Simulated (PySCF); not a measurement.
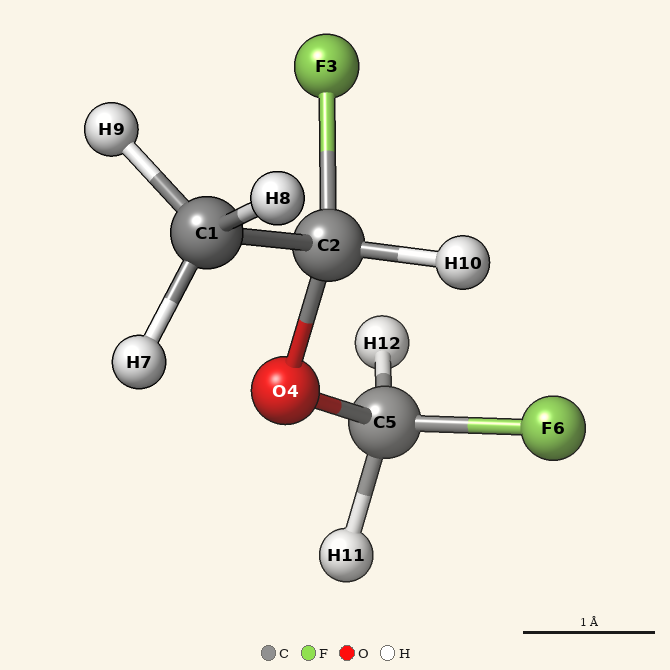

Atoms carry their numbers in the input. Geometry: a frame of a GFN2-xTB molecular-dynamics simulation, not a minimum.

List the bonds and their lengths.

```tsv
bond	length (Å)	order
C1–C2	1.490	single
C1–H7	1.125	single
C1–H8	1.031	single
C1–H9	1.115	single
C2–F3	1.485	single
C2–O4	1.373	single
C2–H10	1.074	single
O4–C5	1.361	single
C5–F6	1.390	single
C5–H11	1.085	single
C5–H12	1.065	single
```

Cost: the PBE0/pcSseg-1 NMR shielding run behind this (12 atoms in its input) took 24 s of wall time on one thread (processor not recorded).
